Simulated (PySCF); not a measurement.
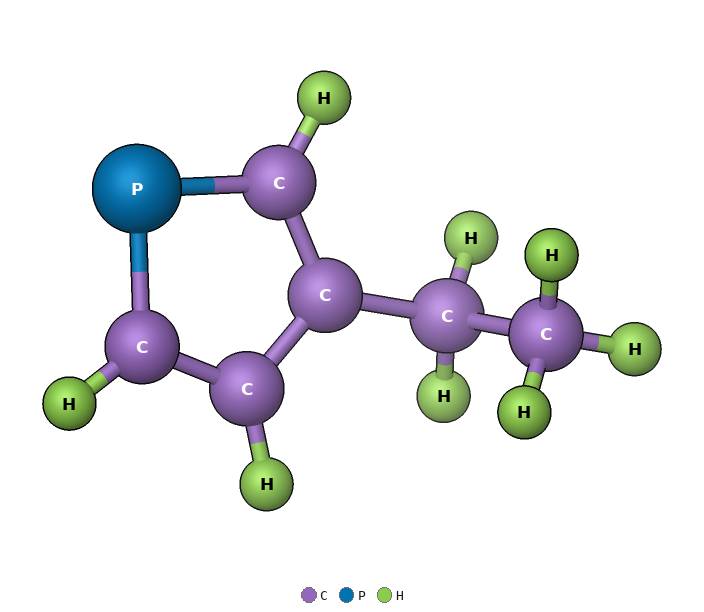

Charge −1, singlet. Computed geometry: GFN2-xTB optimisation. No frequency run is at hand to confirm it as a minimum. Level of theory: PBE0/def2-SVPD, gas phase (PySCF 2.14.0).

Question: Estimate the HOMO energy (Kohn–Sham orbital).

Answer: −0.31 eV.

Question: Give the mean static polarisability at this level.

Answer: 110.1 bohr³.

The geometry is semi-empirical. Around P such bond lengths and angles can be off by a tenth of an ångström or more and by several degrees, and values that hang on the shape move with them.

Timing: the TDDFT PBE0/def2-SVPD run behind this (15 atoms in its input) took 40 s of wall time on one thread of Arm Neoverse V1, with a peak memory of 0.84 GiB. The host was shared with other jobs, which can slow a run.
